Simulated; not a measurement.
# Amorphous silicon: a cell of the computed structure

Amorphous silicon at 2.26 g/cm³. The cell comes from a melt at 2500 K, run with the modified Tersoff potential of Kumagai and co-workers (2007) and cooled to 300 K at 20 K/ps. After that the atoms were relaxed with PBE in the fixed cell. The density is an input, not a result. The frame is the periodic cell.

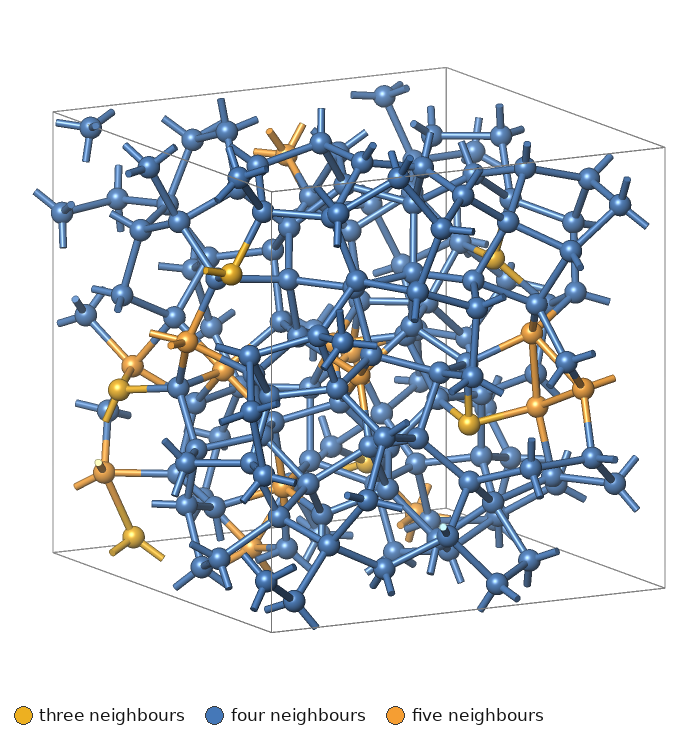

88 % of the atoms have four neighbours, 8 % five and 4 % three. Sticks that end in the air lead to the next copy of the cell.

Measured cost: 5.3 min on 4 threads of Arm Neoverse V1, shared host (relaxation of atoms, PBE, Si, 169 atoms, k-mesh 1×1×1, cutoff 420 eV).
